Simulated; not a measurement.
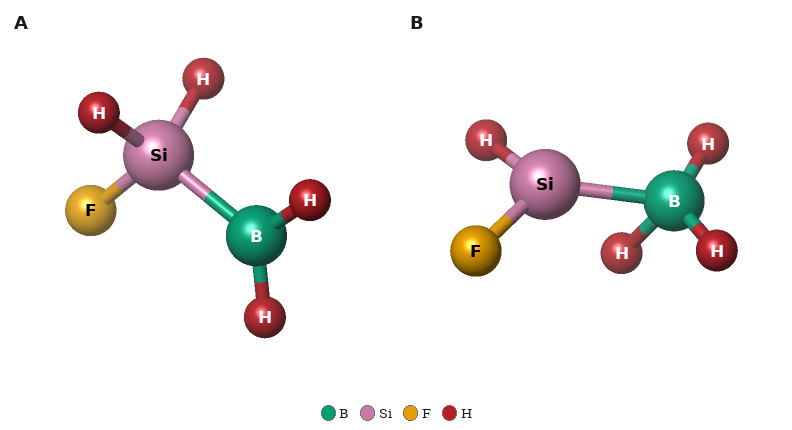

2 stationary structures of one formula. Geometries: PBE0-D4/def2-TZVP. Electronic energies: RHF-CCSD(T) (frozen core)/def2-TZVPP, without zero-point energy. No frequency run is at hand to confirm each as a minimum. Each is one conformer, not always the lowest.

Which structure is the most stable?

Answer. A is lowest (Cs); B lies 3.0 kcal/mol above it (C1).

Give E(B) − E(A) in kcal/mol at these levels too: PBE-D4/def2-TZVPP; PBE0-D4/def2-TZVP; B3LYP-D4/def2-TZVPP; RHF-CCSD(T) (frozen core)/def2-TZVPP; PBE0-D4/def2-TZVPP; r2SCAN-D4/def2-TZVPP; ωB97M-V/def2-TZVPP.

```csv
level,E(B) − E(A) (kcal/mol)
PBE-D4/def2-TZVPP,−4.2
PBE0-D4/def2-TZVP,−0.5
B3LYP-D4/def2-TZVPP,+2.4
RHF-CCSD(T) (frozen core)/def2-TZVPP,+3.0
PBE0-D4/def2-TZVPP,−0.6
r2SCAN-D4/def2-TZVPP,−1.0
ωB97M-V/def2-TZVPP,+1.0
```

Timing: 14 timed runs behind this (inputs of 7 atoms) took 3.6 to 53 s of wall time each (median 9 s), on 2 threads of Intel Xeon at 2.5 GHz. The hosts were shared with other jobs. The program was a development build.
